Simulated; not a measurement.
C2H6Br2GaN (SMILES C[N](C)[Ga]([Br])[Br])

```xyz
12

C    -0.5520   -0.7330    1.1189
N     0.0041   -0.0077    0.0037
C     1.2551   -0.5387   -0.4780
Ga   -0.7928    1.4337   -0.7228
Br    0.1664    2.5094   -2.4812
Br   -2.7668    2.1939    0.1107
H     0.1347   -0.7289    1.9763
H    -0.7443   -1.7813    0.8534
H    -1.4954   -0.2892    1.4415
H     1.6292    0.0467   -1.3196
H     1.1413   -1.5786   -0.8129
H     2.0204   -0.5262    0.3099
```

Geometry: PBE0-D4/def2-TZVP.

All numbers below come from an electronic-structure code, RKS PBE0-D4/def2-TZVPP.

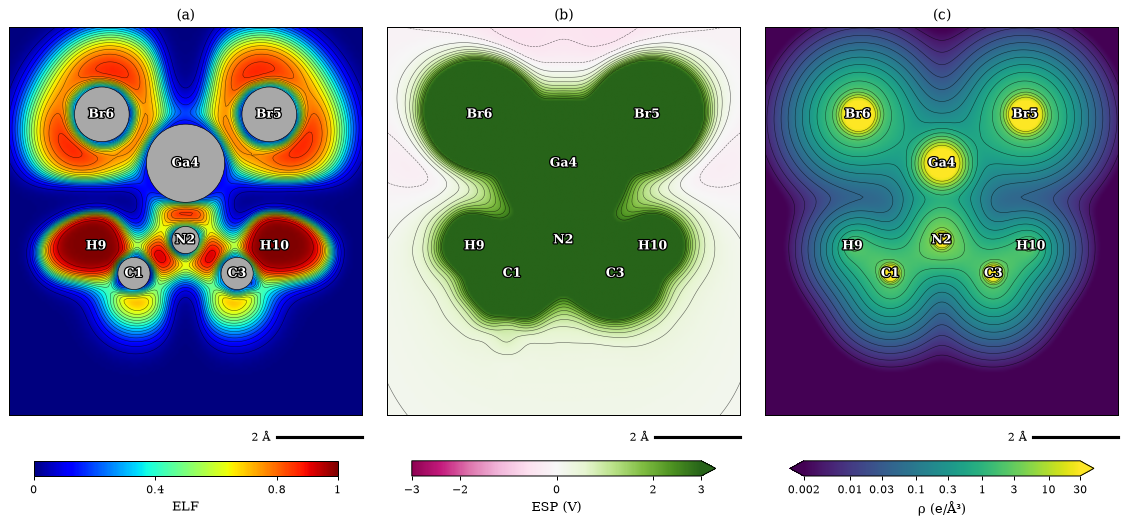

Figure 1. (a) electron localisation function; (b) electrostatic potential; (c) electron density on the plane of atoms N2, C1 and H9. Grey discs cover the atomic cores in the ELF map.

> Describe what can be read from this map.

The section cuts through C, N, Ga, Br and H sites. C–N (1.44 Å): ρ at the midpoint is about 2 e/Å³; the ELF peaks at about 0.90 between the atoms; a covalent bond. Ga–N (1.80 Å): ρ at the midpoint is about 0.97 e/Å³; the ELF peaks at about 0.85 in the valence shell of N, 0.6 Å from its nucleus, and is about 0.35 at the midpoint. Ga–Br (2.27 Å): ρ at the midpoint is about 0.67 e/Å³; the ELF peaks at about 0.75 in the valence shell of Br, 1.0 Å from its nucleus, and is about 0.65 at the midpoint. C–H (1.09 Å): the density is about 2 e/Å³ at the midpoint; the ELF climbs to about 1 towards the hydrogen, as it does in any bond to H; a covalent bond by its length. The ELF also peaks beside Br6 and Br5, away from the bonds: lone-pair regions. In this plane, outside the dense part of the molecule, the potential is most negative (−0.5 V) near Br5 and Br6.

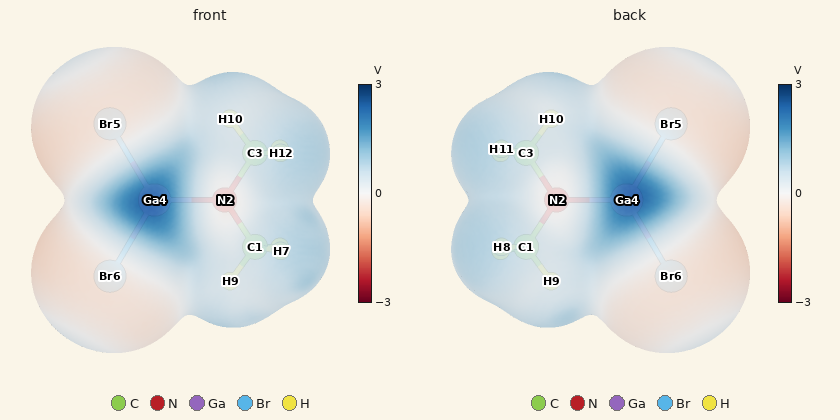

Figure 2. The electrostatic potential painted on the density surface at 0.002 e/bohr³, seen from the front and from behind; the colour scale runs from red (negative) to blue (positive).

> Where is the surface potential most negative and most positive?

The most negative region (about −0.5 V) lies over Br5 and Br6, the most positive (about +2.3 V) over Ga4. Br5 shows a σ-hole: about +0.2 V at the tip opposite its bond, against about −0.3 V on its flanks. Br6 shows a σ-hole: about +0.2 V at the tip opposite its bond, against about −0.3 V on its flanks.

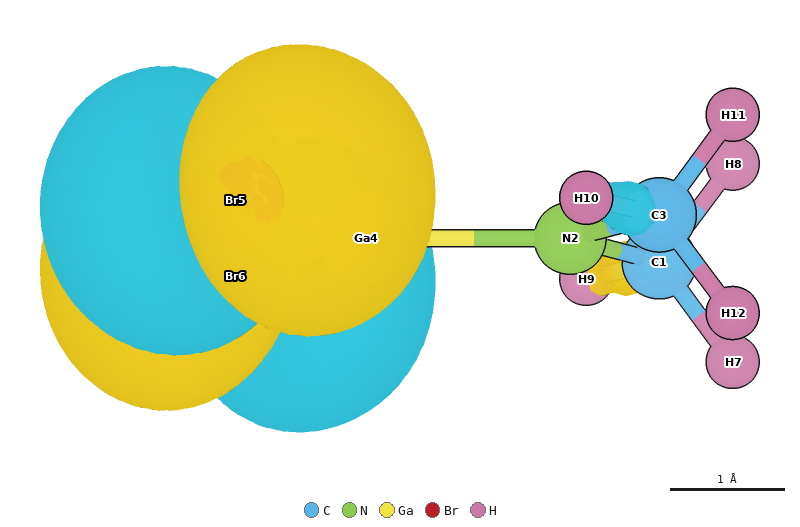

Figure 3. The HOMO−1 at ±0.08 Å⁻³ᐟ² (yellow and cyan are the two phases), seen from one side.

> What is the character of this orbital?

By Hirshfeld shares it lies mainly on Br6 (about 45 %) and Br5 (about 45 %); largely a combination of lone pairs on Br6 and Br5. Its energy is −8.41 eV.

Time and hardware: the PBE0-D4/def2-TZVPP single point behind this (12 atoms in its input) took 3.7 s on one NVIDIA H100 GPU, with 2 threads of AMD EPYC 7R13. The command was `dft run in.yaml --threads 2 --pin off --events-out ev --progress --plain --max-ram 22528MiB --backend cuda --devices 0, --max-vram 18GiB`. The host and GPU were shared with other jobs. The program was a development build.
